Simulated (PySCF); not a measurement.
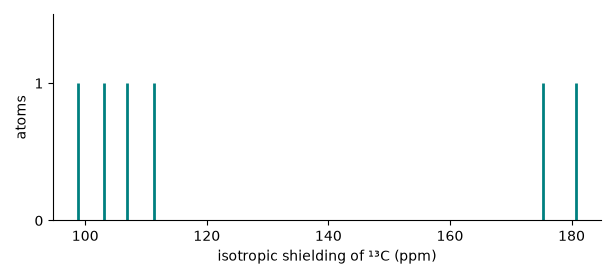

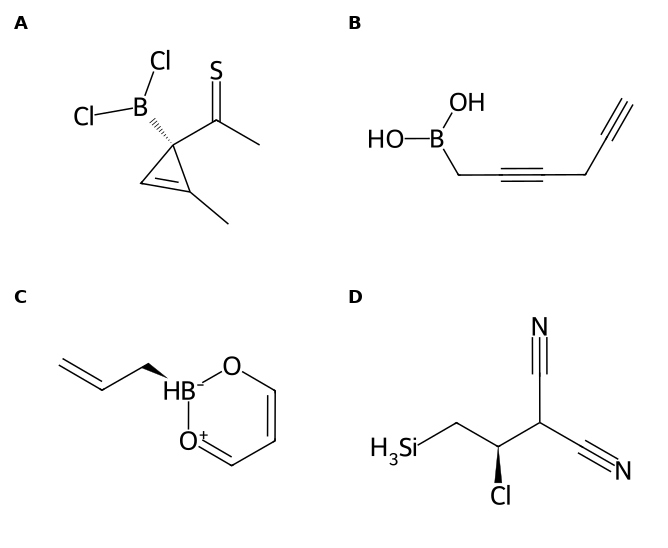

The sticks are computed shieldings of one of the molecules, for one fixed geometry (GFN2-xTB) with near-equal lines merged to their mean. Low shielding means a high chemical shift. Method: GIAO PBE0/pcSseg-1 NMR shielding, non-relativistic, gas phase (PySCF 2.14.0).

**Which molecule gives this pattern?**

B, `C#CCC#CCB(O)O`. Its 6 C atoms give lines at 98.8, 103.1, 106.9, 111.4, 175.3, 180.7 ppm.

The geometry is semi-empirical. Around B, Si such bond lengths and angles can be off by a tenth of an ångström or more and by several degrees, and values that hang on the shape move with them.

Time and hardware: 4 timed runs behind this (PBE0/pcSseg-1 NMR shielding; inputs of 16 to 18 atoms) took 92 s to 2.9 min of wall time each, on one thread of Intel Xeon at 2.5 GHz. The hosts were shared, so the times are rough.
